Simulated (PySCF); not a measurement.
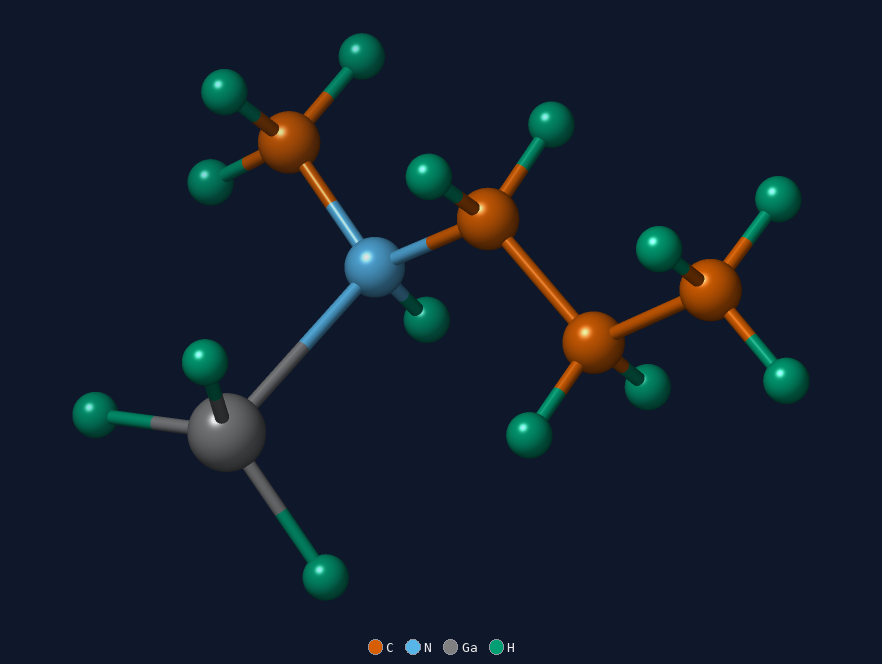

A ball-and-stick model of a molecule. Every bond is drawn as one stick, whatever its order.

Computed geometry: PBE0-D3(BJ)/def2-SVP optimisation. No frequency run is at hand to confirm it as a minimum.

Question: Count the atoms of each element.

Answer: C₄H₁₄GaN, 20 atoms: 4 carbon, 14 hydrogen, 1 gallium and 1 nitrogen.

Question: Write the SMILES.

Answer: CCC[N@H+](C)[GaH3-]

Question: Count the bonded pairs by element.

Answer: 10 C–H, 3 Ga–H, 2 C–C, 2 C–N, 1 Ga–N, 1 N–H.

Question: What is the point group of this geometry?

Answer: C1.

Run time: the PBE0-D3(BJ)/def2-SVP geometry optimisation behind this (20 atoms in its input) took 90 s of wall time on one thread (processor not recorded).
